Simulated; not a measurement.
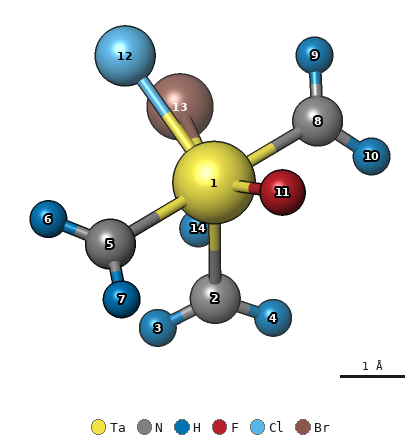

Figure 1. The structure as given in the input (ball-and-stick view, seen at a tilt; atoms are numbered from 1 in the order of the input). Sticks mark near contacts.

**Geometry relaxation of TaN$_{3}$H$_{7}$BrClF (part 1 of 2)**

The run: geometry relaxation of TaN$_{3}$H$_{7}$BrClF. Method and program: RKS PBE/def2-SVP.

The run did not end well. The input holds or restrains some coordinates. It belongs to a series of runs on one base structure; here: pulled along the bonds that form and break, towards end B.

The program's output:
```
The last accepted step is kept in [file] (removed where the run ends without a failure and the disk answers)
Engine: dft, aarch64-unknown-linux-gnu
Functional definition: PBE
  parameter kappa = 0.804
  parameter beta = 0.06672455060314922
  exchange = pbe_x(kappa = kappa, mu = beta*pi^2/3)
  correlation = pbe_c(beta = beta)
1914 factors; their error is unknown
mean field evaluation 1: about -91356.6940 eV, gradient 1.1e2 eV
mean field evaluation 2: about -91039.2809 eV, gradient 3.0e2 eV
mean field evaluation 4: about -91296.9142 eV, gradient 1.6e2 eV
mean field evaluation 8: about -91383.4260 eV, gradient 5.0e0 eV
mean field evaluation 16: about -91383.3530 eV, gradient 8.9e-2 eV
mean field evaluation 32: about -91362.9195 eV, gradient 4.7e1 eV
mean field -91383.35303288 eV, -3358.2762820970 hartree, gradient 5.5e-5 eV, S^2 0.000000; 2 other end points of the search recorded, 0 dependent functions left out
the calculation of the forces begins
reference -91383.35309815 eV, -3358.2762844955 hartree; 51, 51 occupied and 122, 122 virtual orbitals, 1914 factors
relax step   1: F+E_penalty+E_count = -91383.35303288 eV  Δ(F+E_penalty+E_count) = +0.000e0 eV  max|allowed force component| = 4.025e0 eV/Å  E_restraint = 23.54367021 eV  max|allowed force component, restraints' pulls added| = 2.573e1 eV/Å  Δτ_max = 0.0000 Å  (109 SCF iters, accepted)
  distance Ta 0 - Br 12 = 2.9500 Å
  distance H 13 - N 1 = 1.3948 Å
  distance Ta 0 - N 1 = 2.5100 Å
  distance H 13 - Br 12 = 1.9469 Å
these checks for a lower state are left out or cut short: starts, cluster_reference, orbital_swaps, neighbouring_geometries, increment
1914 factors; their error is unknown
mean field -91383.81544726 eV, -3358.2932755121 hartree, gradient 2.2e-5 eV, S^2 0.000000; 0 other end points of the search recorded, 0 dependent functions left out
[... from here on the field's lines of each further geometry are left out, up to the last ...]
relax step   2: F+E_penalty+E_count = -91383.81544726 eV  Δ(F+E_penalty+E_count) = -4.624e-1 eV  max|allowed force component| = 3.962e0 eV/Å  E_restraint = 10.22502780 eV  max|allowed force component, restraints' pulls added| = 1.560e1 eV/Å  Δτ_max = 0.1949 Å  (47 SCF iters, accepted)
relax step   3: F+E_penalty+E_count = -91384.06900375 eV  Δ(F+E_penalty+E_count) = -2.536e-1 eV  max|allowed force component| = 4.097e0 eV/Å  E_restraint = 2.84260129 eV  max|allowed force component, restraints' pulls added| = 6.655e0 eV/Å  Δτ_max = 0.1949 Å  (47 SCF iters, accepted)
relax step   4: F+E_penalty+E_count = -91384.77738400 eV  Δ(F+E_penalty+E_count) = -7.084e-1 eV  max|allowed force component| = 3.258e0 eV/Å  E_restraint = 0.71834429 eV  max|allowed force component, restraints' pulls added| = 3.258e0 eV/Å  Δτ_max = 0.1950 Å  (47 SCF iters, accepted)
relax step   5: F+E_penalty+E_count = -91385.64892770 eV  Δ(F+E_penalty+E_count) = -8.715e-1 eV  max|allowed force component| = 2.415e0 eV/Å  E_restraint = 0.19700904 eV  max|allowed force component, restraints' pulls added| = 2.148e0 eV/Å  Δτ_max = 0.1949 Å  (41 SCF iters, accepted)
relax step   6: F+E_penalty+E_count = -91386.43072354 eV  Δ(F+E_penalty+E_count) = -7.818e-1 eV  max|allowed force component| = 2.280e0 eV/Å  E_restraint = 0.06185247 eV  max|allowed force component, restraints' pulls added| = 1.495e0 eV/Å  Δτ_max = 0.1948 Å  (39 SCF iters, accepted)
relax step   7: F+E_penalty+E_count = -91387.00103685 eV  Δ(F+E_penalty+E_count) = -5.703e-1 eV  max|allowed force component| = 1.860e0 eV/Å  E_restraint = 0.03804118 eV  max|allowed force component, restraints' pulls added| = 1.177e0 eV/Å  Δτ_max = 0.2000 Å  (38 SCF iters, accepted)
relax step   8: F+E_penalty+E_count = -91387.50955922 eV  Δ(F+E_penalty+E_count) = -5.085e-1 eV  max|allowed force component| = 1.092e0 eV/Å  E_restraint = 0.01317996 eV  max|allowed force component, restraints' pulls added| = 5.505e-1 eV/Å  Δτ_max = 0.1965 Å  (39 SCF iters, accepted)
relax step   9: F+E_penalty+E_count = -91387.85064695 eV  Δ(F+E_penalty+E_count) = -3.411e-1 eV  max|allowed force component| = 6.309e-1 eV/Å  E_restraint = 0.00862176 eV  max|allowed force component, restraints' pulls added| = 5.356e-1 eV/Å  Δτ_max = 0.1949 Å  (38 SCF iters, accepted)
relax step  10: F+E_penalty+E_count = -91388.04764019 eV  Δ(F+E_penalty+E_count) = -1.970e-1 eV  max|allowed force component| = 6.143e-1 eV/Å  E_restraint = 0.00841578 eV  max|allowed force component, restraints' pulls added| = 5.691e-1 eV/Å  Δτ_max = 0.1948 Å  (38 SCF iters, accepted)
relax step  11: F+E_penalty+E_count = -91388.14162525 eV  Δ(F+E_penalty+E_count) = -9.399e-2 eV  max|allowed force component| = 6.602e-1 eV/Å  E_restraint = 0.01129960 eV  max|allowed force component, restraints' pulls added| = 3.027e-1 eV/Å  Δτ_max = 0.1995 Å  (39 SCF iters, accepted)
relax step  12: F+E_penalty+E_count = -91388.16139810 eV  Δ(F+E_penalty+E_count) = -1.977e-2 eV  max|allowed force component| = 1.074e0 eV/Å  E_restraint = 0.00917627 eV  max|allowed force component, restraints' pulls added| = 1.008e0 eV/Å  Δτ_max = 0.1903 Å  (38 SCF iters, accepted)
relax step  13: F+E_penalty+E_count = -91388.18905628 eV  Δ(F+E_penalty+E_count) = -2.766e-2 eV  max|allowed force component| = 7.298e-1 eV/Å  E_restraint = 0.01377176 eV  max|allowed force component, restraints' pulls added| = 4.211e-1 eV/Å  Δτ_max = 0.0974 Å  (33 SCF iters, accepted)
relax step  14: F+E_penalty+E_count = -91388.20027620 eV  Δ(F+E_penalty+E_count) = -1.122e-2 eV  max|allowed force component| = 7.239e-1 eV/Å  E_restraint = 0.01553997 eV  max|allowed force component, restraints' pulls added| = 2.265e-1 eV/Å  Δτ_max = 0.0724 Å  (34 SCF iters, accepted)
relax step  15: F+E_penalty+E_count = -91388.20183587 eV  Δ(F+E_penalty+E_count) = -1.560e-3 eV  max|allowed force component| = 6.055e-1 eV/Å  E_restraint = 0.01317302 eV  max|allowed force component, restraints' pulls added| = 2.660e-1 eV/Å  Δτ_max = 0.0821 Å  (32 SCF iters, accepted)
relax step  16: F+E_penalty+E_count = -91388.20265642 eV  Δ(F+E_penalty+E_count) = -8.205e-4 eV  max|allowed force component| = 5.691e-1 eV/Å  E_restraint = 0.01191364 eV  max|allowed force component, restraints' pulls added| = 2.415e-1 eV/Å  Δτ_max = 0.0629 Å  (33 SCF iters, accepted)
relax step  17: F+E_penalty+E_count = -91388.20979295 eV  Δ(F+E_penalty+E_count) = -7.137e-3 eV  max|allowed force component| = 5.978e-1 eV/Å  E_restraint = 0.01238837 eV  max|allowed force component, restraints' pulls added| = 1.082e-1 eV/Å  Δτ_max = 0.1247 Å  (38 SCF iters, accepted)
relax step  18: F+E_penalty+E_count = -91388.20305142 eV  Δ(F+E_penalty+E_count) = +6.742e-3 eV  max|allowed force component| = 6.537e-1 eV/Å  E_restraint = 0.01132440 eV  max|allowed force component, restraints' pulls added| = 6.537e-1 eV/Å  Δτ_max = 0.1951 Å  (38 SCF iters, rejected (line search))
relax step  19: F+E_penalty+E_count = -91388.21423547 eV  Δ(F+E_penalty+E_count) = -4.443e-3 eV  max|allowed force component| = 5.384e-1 eV/Å  E_restraint = 0.01122772 eV  max|allowed force component, restraints' pulls added| = 2.489e-1 eV/Å  Δτ_max = 0.0940 Å  (32 SCF iters, accepted)
relax step  20: F+E_penalty+E_count = -91388.21952802 eV  Δ(F+E_penalty+E_count) = -5.293e-3 eV  max|allowed force component| = 5.097e-1 eV/Å  E_restraint = 0.01045201 eV  max|allowed force component, restraints' pulls added| = 3.231e-1 eV/Å  Δτ_max = 0.0984 Å  (33 SCF iters, accepted)
relax step  21: F+E_penalty+E_count = -91388.22435934 eV  Δ(F+E_penalty+E_count) = -4.831e-3 eV  max|allowed force component| = 5.286e-1 eV/Å  E_restraint = 0.00963966 eV  max|allowed force component, restraints' pulls added| = 5.286e-1 eV/Å  Δτ_max = 0.1469 Å  (33 SCF iters, accepted)
relax step  22: F+E_penalty+E_count = -91388.23438397 eV  Δ(F+E_penalty+E_count) = -1.002e-2 eV  max|allowed force component| = 4.919e-1 eV/Å  E_restraint = 0.00880523 eV  max|allowed force component, restraints' pulls added| = 4.048e-1 eV/Å  Δτ_max = 0.0422 Å  (34 SCF iters, accepted)
relax step  23: F+E_penalty+E_count = -91388.25905341 eV  Δ(F+E_penalty+E_count) = -2.467e-2 eV  max|allowed force component| = 4.896e-1 eV/Å  E_restraint = 0.00727692 eV  max|allowed force component, restraints' pulls added| = 3.024e-1 eV/Å  Δτ_max = 0.1959 Å  (39 SCF iters, accepted)
the calculation of the forces begins
reference -91388.27714041 eV, -3358.4572397108 hartree; 51, 51 occupied and 122, 122 virtual orbitals, 1914 factors
relax step  24: F+E_penalty+E_count = -91388.27707385 eV  Δ(F+E_penalty+E_count) = -1.802e-2 eV  max|allowed force component| = 4.905e-1 eV/Å  E_restraint = 0.00636342 eV  max|allowed force component, restraints' pulls added| = 2.813e-1 eV/Å  Δτ_max = 0.1004 Å  (33 SCF iters, accepted)
  distance Ta 0 - Br 12 = 2.6357 Å
  distance H 13 - N 1 = 1.0461 Å
  distance Ta 0 - N 1 = 3.3564 Å
  distance H 13 - Br 12 = 2.7536 Å
these checks for a lower state are left out or cut short: starts, cluster_reference, orbital_swaps, neighbouring_geometries, increment
1914 factors; their error is unknown
mean field -91388.31010704 eV, -3358.4584512124 hartree, gradient 1.1e-5 eV, S^2 0.000000; 0 other end points of the search recorded, 0 dependent functions left out
the calculation of the forces begins
reference -91388.31017332 eV, -3358.4584536479 hartree; 51, 51 occupied and 122, 122 virtual orbitals, 1914 factors
relax step  25: F+E_penalty+E_count = -91388.31010704 eV  Δ(F+E_penalty+E_count) = -3.303e-2 eV  max|allowed force component| = 6.641e-1 eV/Å  E_restraint = 0.00476188 eV  max|allowed force component, restraints' pulls added| = 6.641e-1 eV/Å  Δτ_max = 0.1967 Å  (39 SCF iters, accepted)
```

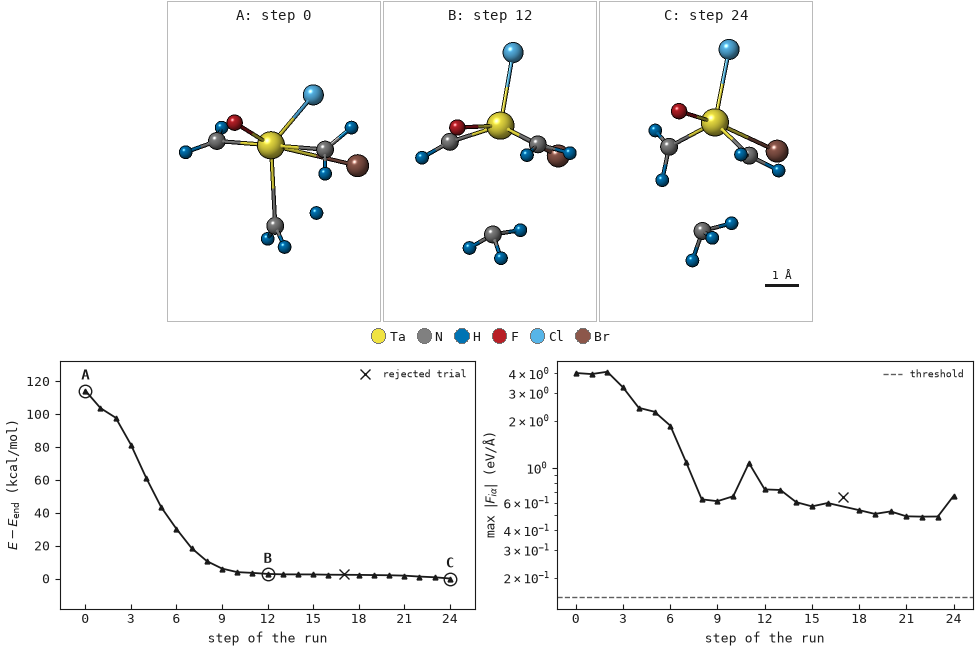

Figure 2. Frames of the restrained relaxation (ball-and-stick view, seen at a tilt) above the curves, on which the letters mark them (the first geometry is step 0 here and step 1 in the log).

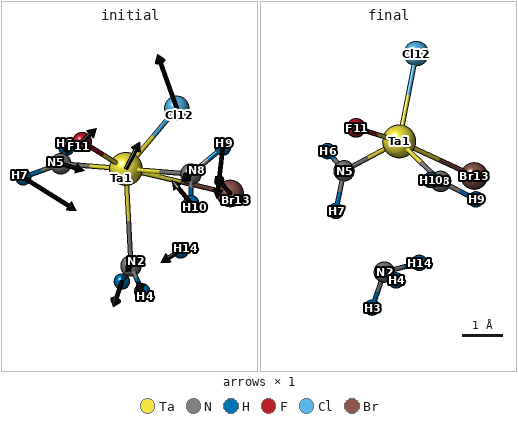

Figure 3. Before (left) and after (right) the restrained relaxation, at one scale (ball-and-stick view, seen at a tilt). The black arrows give the displacements, at true length. The relaxation stopped without meeting its thresholds, so the last structure isn't shown to be converged. The atom that moves furthest after the best rigid fit is Cl12 (1.70 Å). Largest moves by element: Cl 1.70 Å, H 1.63 Å, Br 0.89 Å, Ta 0.81 Å, N 0.65 Å, F 0.53 Å. Among the contacts that change: Ta1–N2 2.510 → 3.364 Å, N2–H14 1.395 → 1.050 Å, Ta1–Br13 2.950 → 2.637 Å, Ta1–N5 2.160 → 1.953 Å. New bonds form: N2–H14 (1.39 → 1.05 Å). Bonds break: Ta1–N2 (2.51 → 3.36 Å). Among the angles that change: N5–Ta1–N8 180.0° → 125.2°, Cl12–Ta1–Br13 56.1° → 95.0°, N8–Ta1–Cl12 90.0° → 120.5°. After 24 geometry steps the energy has fallen by 114.3 kcal/mol. The largest force component goes from 4 to 0.66 eV/Å. The line search rejected the trial step at point 17 (counted from 0) and went back. (Atoms are counted from 1 in the order of the input.)

```
  distance Ta 0 - Br 12 = 2.6366 Å
  distance H 13 - N 1 = 1.0497 Å
  distance Ta 0 - N 1 = 3.3641 Å
  distance H 13 - Br 12 = 2.7537 Å
```

The PBE/def2-SVP relaxation behind this (14 atoms in its input) lasted 1.8 min of wall time on 4 threads of Arm Neoverse V1, with a peak memory of 0.32 GiB. The command was `dft run input.yaml --threads 4 --pin off --max-ram 5120MiB --backend cpu --events-out ev --progress --plain --runs-dir out`. The host was shared with other jobs. The program was a development build.
